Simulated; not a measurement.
# Adsorbates on Ru(0001) at a quarter monolayer

Which adsorbates raise and which lower the work function of Ru(0001), and does electronegativity tell?

How it was computed: unnamed code, plane waves with PAW datasets (the program's set soft_2), PBE; unreconstructed slabs of 4 layers at the tabulated experimental lattice constant with the lower two held, one adsorbate in a 2×2 cell relaxed from the site named, 6×6 k-points (12×12 for the clean 1×1 cell), 18 Å of vacuum, dipole correction. The dipole per adsorbate is the change of the cell's dipole; electronegativities are Pauling's.

The runs side by side:

```tsv
system	starting site	electronegativity, adsorbate less metal	clean (eV)	covered (eV)	change (eV)	dipole per adsorbate (D)
Cs/Ru(0001)	fcc	−1.41	5.05	1.62	−3.43	+2.31
K/Ru(0001)	fcc	−1.38	5.05	1.67	−3.38	+2.27
Na/Ru(0001)	fcc	−1.27	5.05	1.76	−3.28	+2.21
Ca/Ru(0001)	fcc	−1.20	5.05	2.06	−2.99	+2.01
Ba/Ru(0001)	fcc	−1.31	5.05	2.08	−2.96	+2.00
Y/Ru(0001)	fcc	−0.98	5.05	2.20	−2.84	+1.92
La/Ru(0001)	fcc	−1.10	5.05	2.31	−2.74	+1.85
Li/Ru(0001)	fcc	−1.22	5.05	2.31	−2.74	+1.85
Br/Ru(0001)	fcc	+0.76	5.05	4.49	−0.55	+0.33
Cl/Ru(0001)	fcc	+0.96	5.05	4.81	−0.23	+0.11
Se/Ru(0001)	fcc	+0.35	5.05	4.91	−0.13	+0.07
Si/Ru(0001)	fcc	−0.30	5.05	4.95	−0.09	+0.06
S/Ru(0001)	fcc	+0.38	5.05	5.24	+0.19	−0.14
B/Ru(0001)	fcc	−0.16	5.05	5.31	+0.26	−0.18
P/Ru(0001)	fcc	−0.01	5.05	5.35	+0.31	−0.20
N/Ru(0001)	fcc	+0.84	5.05	5.37	+0.32	−0.23
F/Ru(0001)	fcc	+1.78	5.05	5.60	+0.56	−0.41
```

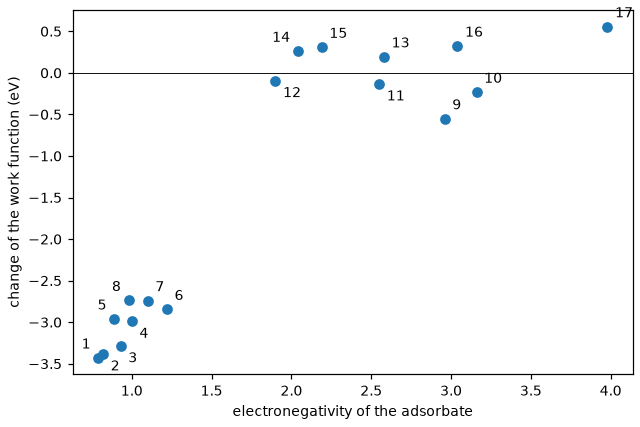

Change of the work function at 0.25 ML.

**Answer.** The change runs from −3.43 eV (Cs/Ru(0001)) to +0.56 eV (F/Ru(0001)); falls of over 0.15 eV: 10, rises: 5, in between: 2. Over all rows it follows the electronegativity of the adsorbate closely (correlation 0.89); among the 9 adsorbates with an electronegativity over 1.8 alone the correlation is 0.17. Of the 6 adsorbates whose electronegativity passes the metal's by 0.25 or more, 3 raise it by over 0.15 eV. A positive dipole has its positive end outwards. Worked for Cs/Ru(0001): +2.31 D is +0.481 e·Å, one in 25.3 Å², and the Helmholtz step −180.95 V·Å × p/A is −3.44 eV against a change of −3.43 eV; what is left is a shift on the thin slab's other side.

What the numbers leave out: One starting site was run; real layers may sit elsewhere, sink into the surface or rebuild it. Changes under about 0.15 eV are within the error of slabs this thin. The runs are without spin. The table is a selection: not every member that was run is listed.

Measured cost of this study's runs, whether or not they are used above (PBE, cutoff 420 eV), on shared hosts:

| run | formula | atoms | k-mesh | hardware | runs | wall time |
| --- | --- | --- | --- | --- | --- | --- |
| relaxation of atoms | Ru; Ru4Se | 4 to 5 | 12×12×1 | 4 threads of Arm Neoverse V2 | 3 | 7.6 to 17 s each |
| relaxation of atoms and DOS | CsRu16; Ru16Se | 17 | 6×6×1 | 4 threads of Arm Neoverse V2 | 2 | 1.9 to 2.2 min each |
| relaxation of atoms | Ru | 4 | 12×12×1 | 4 threads of AMD EPYC 7R43 (Zen 3) | 1 | 11 s |
| relaxation of atoms and DOS | KRu16 | 17 | 6×6×1 | 4 threads of AMD EPYC 7R43 (Zen 3) | 1 | 2.2 min |
| relaxation of atoms | Ru; LiRu4; Ru4Br | 4 to 5 | 12×12×1 | 4 threads of AMD EPYC 9R45 (Zen 5) | 5 | 2.6 to 4.5 s each |
| relaxation of atoms and DOS | NaRu16; LiRu16; Ru16Br | 17 | 6×6×1 | 4 threads of AMD EPYC 9R45 (Zen 5) | 3 | 23 to 33 s each |
| relaxation of atoms | Ru; Ru4F | 4 to 5 | 12×12×1 | 4 threads of Intel Xeon Platinum 8488C (Sapphire Rapids) | 3 | 5.2 to 11 s each |
| relaxation of atoms and DOS | CaRu16; Ru16F | 17 | 6×6×1 | 4 threads of Intel Xeon Platinum 8488C (Sapphire Rapids) | 2 | 48 to 84 s each |
| relaxation of atoms | various | 4 to 37 | 4×4×1 to 12×12×1 | 4 threads of Arm Neoverse V1 | 18 | 9 s to 24 min each |
| relaxation of atoms and DOS | various | 17 to 18 | 6×6×1 | 4 threads of Arm Neoverse V1 | 11 | 1.9 to 5.3 min each |
| relaxation of atoms | Ru; Ru4Cl | 4 to 5 | 12×12×1 | 4 threads of AMD EPYC 9R14 (Zen 4) | 2 | 4.7 to 7 s each |
| relaxation of atoms and DOS | Ru16Cl | 17 | 6×6×1 | 4 threads of AMD EPYC 9R14 (Zen 4) | 1 | 45 s |

[Logs are printed without paths, hosts, clocks, repeated set-up lines and the standing remarks that a program may print on its own settings, such as how far it seeks lower states.]
